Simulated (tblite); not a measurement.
# Geometry relaxation of C13H24O (part 1 of 2)

System: C13H24O.
Method: GFN2-xTB geometry optimisation, gas phase (tblite 0.8.0).

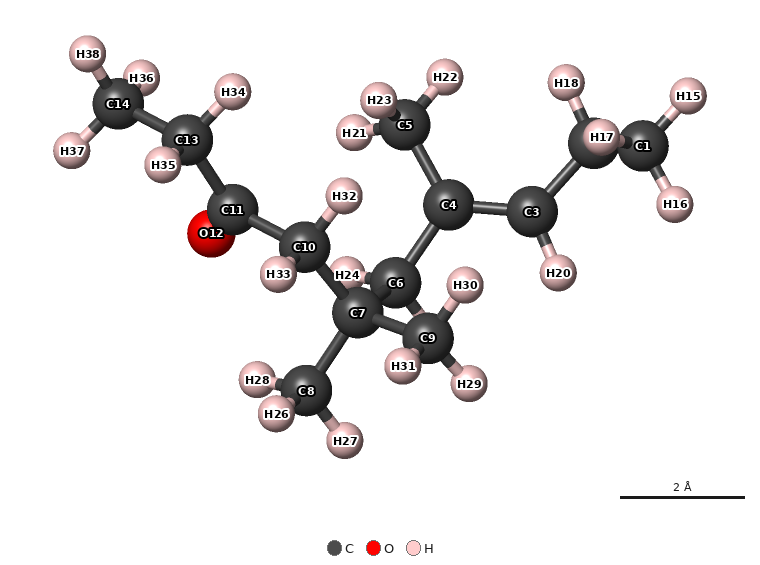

**Figure 1.** The structure as given in the input (ball-and-stick view, seen at a tilt; atoms are numbered from 1 in the order of the input). Bond lengths as drawn: C–C 1.36 to 1.56 Å, C–H 1.08 to 1.11 Å and C–O 1.23 Å.

### Input file
```
{"job": {"xc": "GFN2-xTB", "basis": "xTB", "kind": "relax"}, "charge": 0, "multiplicity": 1}
C      4.256500     0.156900     1.323300
C      3.718900     0.689600    -0.014600
C      2.593000    -0.161000    -0.502000
C      1.323700     0.239500    -0.801500
C      0.854200     1.660400    -0.733800
C      0.304100    -0.785700    -1.301500
C     -0.597300    -1.478100    -0.242500
C     -1.544900    -2.446400    -0.968100
C      0.276300    -2.342500     0.712700
C     -1.413200    -0.501800     0.647300
C     -2.324000     0.495400    -0.066000
O     -2.519600     0.482900    -1.275700
C     -3.003700     1.512000     0.856000
C     -3.859400     2.497300     0.081000
H      5.084200     0.781100     1.670000
H      4.597400    -0.872300     1.245200
H      3.470600     0.191600     2.097700
H      3.441700     1.727700     0.124700
H      4.528900     0.662200    -0.741400
H      2.840900    -1.209300    -0.626800
H      0.171700     1.883900    -1.567700
H      1.674600     2.381300    -0.832100
H      0.337800     1.872900     0.209000
H     -0.311000    -0.318200    -2.075400
H      0.854900    -1.565000    -1.842600
H     -2.237400    -2.951400    -0.263400
H     -0.986600    -3.227500    -1.497100
H     -2.165900    -1.938900    -1.715500
H      0.900300    -3.040700     0.149400
H      0.930900    -1.719500     1.338700
H     -0.347600    -2.927100     1.392700
H     -0.726000     0.081600     1.274200
H     -2.051700    -1.073900     1.323700
H     -2.216200     2.053000     1.398500
H     -3.612000     0.966500     1.563300
H     -3.267800     3.065700    -0.646000
H     -4.661600     1.983400    -0.467700
H     -4.324800     3.214900     0.770600
```

The first line tells a small driver script what to run in tblite; the rest is the geometry in Å.

Run as:
```bash
OMP_NUM_THREADS=1 python <driver script> task.json out
```

### Output
```
step      E/eV     max force
  0   -1200.65841    2.030
  1   -1200.72098    2.000
  2   -1200.76720    0.417
  3   -1200.77850    0.496
  4   -1200.79612    0.381
  5   -1200.80829    0.169
  6   -1200.81388    0.141
  7   -1200.81990    0.166
  8   -1200.82339    0.115
  9   -1200.82607    0.091
 10   -1200.82837    0.085
 11   -1200.83091    0.100
 12   -1200.83321    0.086
 13   -1200.83503    0.083
 14   -1200.83656    0.080
 15   -1200.83815    0.105
 16   -1200.83962    0.111
 17   -1200.84063    0.071
 18   -1200.84126    0.041
 19   -1200.84180    0.044
 20   -1200.84247    0.059
 21   -1200.84321    0.067
 22   -1200.84394    0.061
 23   -1200.84466    0.057
 24   -1200.84542    0.058
 25   -1200.84614    0.051
 26   -1200.84671    0.047
 27   -1200.84721    0.052
 28   -1200.84782    0.054
 29   -1200.84865    0.075
 30   -1200.84965    0.071
 31   -1200.85061    0.066
 32   -1200.85153    0.088
 33   -1200.85258    0.093
 34   -1200.85389    0.082
 35   -1200.85539    0.068
 36   -1200.85688    0.070
 37   -1200.85831    0.086
 38   -1200.85975    0.089
 39   -1200.86111    0.075
 40   -1200.86226    0.079
 41   -1200.86327    0.083
 42   -1200.86433    0.076
 43   -1200.86537    0.105
 44   -1200.86655    0.093
 45   -1200.86775    0.062
 46   -1200.86908    0.050
 47   -1200.86973    0.052
 48   -1200.87095    0.052
 49   -1200.87171    0.052
 50   -1200.87249    0.050
 51   -1200.87329    0.062
 52   -1200.87418    0.056
 53   -1200.87540    0.061
 54   -1200.87651    0.073
 55   -1200.87756    0.068
 56   -1200.87844    0.055
 57   -1200.87911    0.050
 58   -1200.87965    0.043
 59   -1200.88010    0.044
 60   -1200.88050    0.038
 61   -1200.88050    0.038
 62   -1200.88074    0.032
 63   -1200.88114    0.028
 64   -1200.88132    0.032
 65   -1200.88168    0.035
 66   -1200.88200    0.042
 67   -1200.88239    0.044
 68   -1200.88283    0.046
 69   -1200.88331    0.039
 70   -1200.88369    0.035
 71   -1200.88395    0.031
 72   -1200.88423    0.036
 73   -1200.88450    0.027
 74   -1200.88472    0.032
 75   -1200.88492    0.031
 76   -1200.88514    0.037
 77   -1200.88540    0.038
 78   -1200.88567    0.034
 79   -1200.88591    0.034
 80   -1200.88615    0.031
 81   -1200.88640    0.036
 82   -1200.88663    0.030
 83   -1200.88683    0.040
 84   -1200.88701    0.041
 85   -1200.88723    0.038
 86   -1200.88748    0.039
 87   -1200.88770    0.026
 88   -1200.88787    0.038
 89   -1200.88802    0.040
 90   -1200.88818    0.033
 91   -1200.88834    0.024
 92   -1200.88846    0.027
 93   -1200.88856    0.027
 94   -1200.88865    0.023
 95   -1200.88873    0.018
 96   -1200.88879    0.017
 97   -1200.88885    0.015
 98   -1200.88890    0.014
 99   -1200.88896    0.015
100   -1200.88902    0.014
101   -1200.88906    0.012
102   -1200.88910    0.011
103   -1200.88912    0.009
104   -1200.88915    0.010
105   -1200.88917    0.009
106   -1200.88919    0.008
107   -1200.88921    0.008
108   -1200.88923    0.011
109   -1200.88925    0.009
110   -1200.88927    0.008
111   -1200.88928    0.007
112   -1200.88930    0.007
113   -1200.88931    0.008
114   -1200.88933    0.007
115   -1200.88935    0.008
116   -1200.88936    0.008
117   -1200.88939    0.008
118   -1200.88941    0.009
119   -1200.88943    0.011
120   -1200.88946    0.011
121   -1200.88949    0.012
122   -1200.88952    0.010
123   -1200.88954    0.010
124   -1200.88957    0.009
125   -1200.88959    0.008
126   -1200.88961    0.007
127   -1200.88962    0.007
128   -1200.88964    0.007
129   -1200.88965    0.008
130   -1200.88966    0.009
131   -1200.88967    0.006
132   -1200.88968    0.010
133   -1200.88969    0.009
134   -1200.88970    0.006
135   -1200.88971    0.005
136   -1200.88971    0.005
137   -1200.88972    0.005
138   -1200.88973    0.006
139   -1200.88974    0.006
140   -1200.88974    0.005
141   -1200.88975    0.007
142   -1200.88976    0.007
143   -1200.88977    0.006
144   -1200.88978    0.006
145   -1200.88980    0.007
146   -1200.88981    0.009
147   -1200.88983    0.008
148   -1200.88984    0.006
149   -1200.88986    0.006
150   -1200.88987    0.007
151   -1200.88989    0.008
152   -1200.88990    0.008
153   -1200.88992    0.007
154   -1200.88993    0.007
155   -1200.88995    0.008
156   -1200.88997    0.009
157   -1200.88999    0.008
158   -1200.89001    0.008
159   -1200.89003    0.010
160   -1200.89006    0.011
161   -1200.89009    0.011
162   -1200.89012    0.012
163   -1200.89015    0.011
164   -1200.89019    0.012
165   -1200.89024    0.012
166   -1200.89028    0.012
167   -1200.89032    0.011
168   -1200.89036    0.010
169   -1200.89040    0.012
170   -1200.89044    0.012
171   -1200.89048    0.011
172   -1200.89050    0.013
173   -1200.89054    0.014
174   -1200.89058    0.012
175   -1200.89066    0.011
176   -1200.89070    0.011
177   -1200.89075    0.012
178   -1200.89079    0.012
179   -1200.89086    0.014
180   -1200.89092    0.015
181   -1200.89099    0.014
182   -1200.89103    0.013
183   -1200.89108    0.014
184   -1200.89113    0.012
185   -1200.89118    0.012
186   -1200.89122    0.011
187   -1200.89127    0.011
188   -1200.89131    0.012
189   -1200.89133    0.009
190   -1200.89135    0.007
191   -1200.89136    0.007
192   -1200.89138    0.006
193   -1200.89139    0.008
194   -1200.89140    0.008
195   -1200.89141    0.006
196   -1200.89142    0.007
197   -1200.89144    0.009
198   -1200.89146    0.010
199   -1200.89147    0.010
200   -1200.89150    0.009
201   -1200.89152    0.009
202   -1200.89154    0.009
203   -1200.89156    0.009
204   -1200.89157    0.012
205   -1200.89159    0.008
206   -1200.89160    0.008
207   -1200.89161    0.005
208   -1200.89162    0.007
209   -1200.89163    0.006
210   -1200.89164    0.009
211   -1200.89165    0.008
212   -1200.89166    0.008
213   -1200.89168    0.007
214   -1200.89169    0.008
215   -1200.89170    0.008
216   -1200.89172    0.009
217   -1200.89173    0.008
218   -1200.89174    0.006
219   -1200.89174    0.006
220   -1200.89175    0.005
221   -1200.89176    0.005
222   -1200.89177    0.005
223   -1200.89177    0.004
224   -1200.89178    0.005
225   -1200.89178    0.003
```

### Trajectory as extended XYZ (Å, eV, eV/Å), 12 frames, from step=0 to step=225
```
38
Properties=species:S:1:pos:R:3:forces:R:3 step=0 energy=-1200.65841
C     4.2565    0.1569    1.3233   -0.2660   0.2420   0.3680
C     3.7189    0.6896   -0.0146    0.1610  -0.3110   0.3910
C     2.5930   -0.1610   -0.5020   -1.8710   0.6060  -0.5010
C     1.3237    0.2395   -0.8015    1.2390  -0.9560   0.2980
C     0.8542    1.6604   -0.7338    0.0050   0.4500  -0.2530
C     0.3041   -0.7857   -1.3015    0.3620   0.2200  -0.0800
C    -0.5973   -1.4781   -0.2425    0.1450  -0.4160   0.3390
C    -1.5449   -2.4464   -0.9681   -0.5060  -0.2340  -0.1130
C     0.2763   -2.3425    0.7127    0.0350   0.3670   0.0500
C    -1.4132   -0.5018    0.6473    0.1530   0.4000  -0.3650
C    -2.3240    0.4954   -0.0660   -0.1250  -0.2300  -1.4680
O    -2.5196    0.4829   -1.2757    0.2250   0.0970   1.6580
C    -3.0037    1.5120    0.8560    0.6000  -0.0420  -0.5490
C    -3.8594    2.4973    0.0810   -0.4470   0.3860  -0.1630
H     5.0842    0.7811    1.6700   -0.0750  -0.1450  -0.0720
H     4.5974   -0.8723    1.2452    0.0140   0.0260  -0.0930
H     3.4706    0.1916    2.0977    0.2690  -0.0100  -0.3590
H     3.4417    1.7277    0.1247   -0.2030   0.1340  -0.0280
H     4.5289    0.6622   -0.7414    0.1410  -0.0500  -0.1580
H     2.8409   -1.2093   -0.6268   -0.0280   0.1070   0.0510
H     0.1717    1.8839   -1.5677    0.0460  -0.2260   0.3750
H     1.6746    2.3813   -0.8321   -0.0760  -0.2720   0.1400
H     0.3378    1.8729    0.2090    0.0470  -0.0540  -0.2110
H    -0.3110   -0.3182   -2.0754   -0.2080   0.1190   0.3250
H     0.8549   -1.5650   -1.8426   -0.0260  -0.0930   0.2960
H    -2.2374   -2.9514   -0.2634    0.4720   0.3210  -0.2820
H    -0.9866   -3.2275   -1.4971   -0.0320   0.2190   0.2000
H    -2.1659   -1.9389   -1.7155    0.2160   0.0440   0.2620
H     0.9003   -3.0407    0.1494   -0.1370   0.1960   0.0460
H     0.9309   -1.7195    1.3387   -0.1580  -0.1120  -0.3340
H    -0.3476   -2.9271    1.3927   -0.0270   0.0900  -0.1630
H    -0.7260    0.0816    1.2742   -0.0730  -0.1520  -0.0830
H    -2.0517   -1.0739    1.3237    0.0380  -0.0790  -0.0110
H    -2.2162    2.0530    1.3985   -0.1760  -0.1600   0.0000
H    -3.6120    0.9665    1.5633   -0.1100  -0.1440   0.2900
H    -3.2678    3.0657   -0.6460   -0.0820  -0.2450   0.1980
H    -4.6616    1.9834   -0.4677    0.3330   0.1160   0.1900
H    -4.3248    3.2149    0.7706    0.1200  -0.2100  -0.1900
38
Properties=species:S:1:pos:R:3:forces:R:3 step=20 energy=-1200.84247
C     4.2319    0.1560    1.3258   -0.0130   0.0150  -0.0110
C     3.6861    0.6786   -0.0026   -0.0110  -0.0130  -0.0200
C     2.5460   -0.1661   -0.4839   -0.0280   0.0220  -0.0080
C     1.3094    0.2208   -0.7828    0.0130  -0.0540   0.0200
C     0.8425    1.6480   -0.7211    0.0060  -0.0130  -0.0060
C     0.3012   -0.7807   -1.2901   -0.0140  -0.0090  -0.0050
C    -0.5831   -1.4788   -0.2303    0.0080   0.0330  -0.0090
C    -1.5440   -2.4155   -0.9690    0.0060   0.0040   0.0100
C     0.2858   -2.3074    0.7208   -0.0010   0.0180  -0.0170
C    -1.3889   -0.4808    0.6179    0.0190  -0.0040  -0.0040
C    -2.2955    0.4859   -0.1156    0.0240  -0.0160   0.0270
O    -2.5000    0.4781   -1.3017    0.0020   0.0210   0.0220
C    -2.9630    1.4818    0.8203    0.0310  -0.0200  -0.0060
C    -3.8412    2.4765    0.0757    0.0020  -0.0050   0.0070
H     5.0704    0.7629    1.6580    0.0200   0.0070   0.0140
H     4.5701   -0.8722    1.2214   -0.0020  -0.0170   0.0050
H     3.4584    0.1880    2.0898   -0.0070  -0.0050   0.0170
H     3.3862    1.7201    0.1159    0.0200  -0.0370   0.0140
H     4.4851    0.6396   -0.7515   -0.0080   0.0160   0.0270
H     2.8022   -1.2144   -0.5881   -0.0190   0.0330  -0.0090
H     0.1273    1.8340   -1.5190   -0.0150   0.0360   0.0190
H     1.6710    2.3420   -0.8308   -0.0170   0.0190  -0.0310
H     0.3480    1.8672    0.2252    0.0160  -0.0130   0.0120
H    -0.3590   -0.2849   -2.0021   -0.0200  -0.0080   0.0110
H     0.8308   -1.5707   -1.8280    0.0080   0.0050   0.0110
H    -2.2093   -2.9167   -0.2688    0.0020  -0.0120   0.0190
H    -0.9842   -3.1737   -1.5103   -0.0070  -0.0200  -0.0230
H    -2.1475   -1.8581   -1.6793   -0.0050  -0.0040   0.0050
H     0.8897   -3.0134    0.1572    0.0080  -0.0240   0.0000
H     0.9535   -1.6703    1.2958    0.0070   0.0180  -0.0210
H    -0.3369   -2.8699    1.4135   -0.0050   0.0060   0.0120
H    -0.7100    0.0992    1.2469    0.0180  -0.0110  -0.0280
H    -2.0305   -1.0463    1.3016    0.0080  -0.0140  -0.0060
H    -2.1856    2.0058    1.3822   -0.0200   0.0000  -0.0180
H    -3.5568    0.9154    1.5426   -0.0020   0.0200  -0.0060
H    -3.2476    3.0334   -0.6442    0.0000   0.0100  -0.0120
H    -4.6240    1.9523   -0.4655   -0.0090   0.0020  -0.0150
H    -4.2991    3.1749    0.7710   -0.0150   0.0150   0.0010
38
Properties=species:S:1:pos:R:3:forces:R:3 step=40 energy=-1200.86226
C     4.1850    0.1221    1.3554   -0.0070   0.0000  -0.0080
C     3.6358    0.6758    0.0397    0.0040  -0.0100  -0.0020
C     2.5095   -0.1626   -0.4827    0.0490   0.0120  -0.0610
C     1.2777    0.2245   -0.7995    0.0320  -0.0080   0.0140
C     0.8116    1.6520   -0.6900    0.0210  -0.0250  -0.0250
C     0.2873   -0.7801   -1.3334    0.0260   0.0260   0.0100
C    -0.5706   -1.4803   -0.2556    0.0110   0.0320   0.0190
C    -1.5499   -2.4358   -0.9442    0.0160   0.0240  -0.0010
C     0.3282   -2.2851    0.6863   -0.0020  -0.0150   0.0150
C    -1.3440   -0.4667    0.6037   -0.0290  -0.0010   0.0230
C    -2.2548    0.5007   -0.1180   -0.0190  -0.0170  -0.0290
O    -2.4527    0.4988   -1.3057   -0.0400   0.0130  -0.0330
C    -2.9354    1.4939    0.8102    0.0160  -0.0110  -0.0160
C    -3.8271    2.4644    0.0481   -0.0040   0.0080   0.0020
H     5.0457    0.7035    1.6795   -0.0160   0.0000   0.0160
H     4.4982   -0.9126    1.2316   -0.0120  -0.0020   0.0050
H     3.4280    0.1612    2.1364   -0.0050  -0.0020  -0.0150
H     3.3259    1.7109    0.1848    0.0090  -0.0290   0.0000
H     4.4438    0.6591   -0.7003   -0.0180   0.0510   0.0050
H     2.7813   -1.2006   -0.6329   -0.0130   0.0020   0.0260
H    -0.0461    1.8186   -1.3365   -0.0130   0.0030   0.0370
H     1.6016    2.3364   -0.9915   -0.0200   0.0180  -0.0040
H     0.5225    1.9058    0.3314    0.0440  -0.0090  -0.0300
H    -0.3808   -0.2863   -2.0386   -0.0160  -0.0270   0.0090
H     0.8301   -1.5590   -1.8742   -0.0130   0.0020   0.0100
H    -2.1405   -2.9776   -0.2069    0.0070   0.0200   0.0000
H    -1.0068   -3.1622   -1.5441    0.0010  -0.0040  -0.0050
H    -2.2247   -1.8893   -1.5961   -0.0010   0.0160  -0.0010
H     0.8523   -3.0654    0.1413    0.0100  -0.0070  -0.0270
H     1.0663   -1.6419    1.1587   -0.0020   0.0000   0.0060
H    -0.2678   -2.7565    1.4641   -0.0070  -0.0330   0.0310
H    -0.6425    0.1154    1.2041    0.0200  -0.0160  -0.0100
H    -1.9706   -1.0180    1.3097   -0.0280  -0.0260   0.0360
H    -2.1653    2.0378    1.3616    0.0000   0.0030   0.0010
H    -3.5214    0.9308    1.5407    0.0020   0.0070  -0.0060
H    -3.2371    3.0325   -0.6663    0.0050   0.0060  -0.0080
H    -4.5888    1.9201   -0.5038   -0.0030  -0.0090  -0.0030
H    -4.3141    3.1563    0.7298   -0.0050   0.0100   0.0210
38
Properties=species:S:1:pos:R:3:forces:R:3 step=61 energy=-1200.88050
C     4.1326    0.1007    1.3613    0.0210  -0.0190   0.0120
C     3.6210    0.7001    0.0510    0.0070  -0.0010   0.0280
C     2.5339   -0.1563   -0.5209    0.0120   0.0010  -0.0030
C     1.2930    0.2149   -0.8166   -0.0030   0.0160   0.0110
C     0.8285    1.6402   -0.6769   -0.0080   0.0330   0.0180
C     0.2957   -0.7850   -1.3379   -0.0100  -0.0020  -0.0060
C    -0.5568   -1.4764   -0.2483   -0.0010  -0.0230   0.0000
C    -1.5467   -2.4258   -0.9310    0.0080   0.0000   0.0010
C     0.3494   -2.2913    0.6804   -0.0090  -0.0030   0.0070
C    -1.3330   -0.4596    0.6070    0.0000  -0.0130  -0.0030
C    -2.2674    0.4834   -0.1240   -0.0120   0.0020  -0.0050
O    -2.5020    0.4420   -1.3049   -0.0070   0.0020  -0.0020
C    -2.9245    1.5055    0.7889   -0.0040   0.0090   0.0120
C    -3.8268    2.4720    0.0309    0.0140  -0.0080   0.0070
H     4.9859    0.6603    1.7378   -0.0060   0.0190  -0.0050
H     4.4389   -0.9317    1.2082    0.0260  -0.0150   0.0120
H     3.3516    0.1143    2.1198   -0.0030   0.0030  -0.0240
H     3.2697    1.7146    0.2341   -0.0080   0.0140  -0.0240
H     4.4496    0.7525   -0.6629   -0.0110  -0.0140   0.0130
H     2.8279   -1.1866   -0.6762   -0.0150  -0.0130  -0.0060
H    -0.1596    1.7702   -1.1093    0.0170  -0.0090   0.0060
H     1.5155    2.3132   -1.1893   -0.0350  -0.0050  -0.0030
H     0.7880    1.9457    0.3697    0.0130   0.0010  -0.0090
H    -0.3818   -0.2961   -2.0370   -0.0070   0.0160  -0.0180
H     0.8266   -1.5699   -1.8803    0.0100  -0.0090   0.0050
H    -2.1153   -2.9833   -0.1877    0.0090   0.0170  -0.0160
H    -1.0165   -3.1385   -1.5596   -0.0150   0.0100   0.0120
H    -2.2405   -1.8666   -1.5522    0.0150  -0.0320  -0.0100
H     0.8443   -3.0837    0.1223   -0.0110   0.0280   0.0090
H     1.1147   -1.6617    1.1292   -0.0380   0.0030  -0.0010
H    -0.2328   -2.7511    1.4774    0.0060   0.0040  -0.0130
H    -0.6326    0.1380    1.1931    0.0100   0.0040  -0.0200
H    -1.9476   -1.0118    1.3251   -0.0050   0.0080   0.0050
H    -2.1415    2.0540    1.3166    0.0060   0.0060   0.0070
H    -3.5034    0.9633    1.5406    0.0060  -0.0090   0.0020
H    -3.2440    3.0532   -0.6799   -0.0100  -0.0130   0.0030
H    -4.5858    1.9247   -0.5234    0.0240  -0.0010   0.0130
H    -4.3186    3.1533    0.7218    0.0130  -0.0090  -0.0180
```

Run time: the GFN2-xTB geometry optimisation behind this (38 atoms in its input) needed 3.6 s of wall time on one thread of Arm Neoverse V1. The host was shared with other jobs.
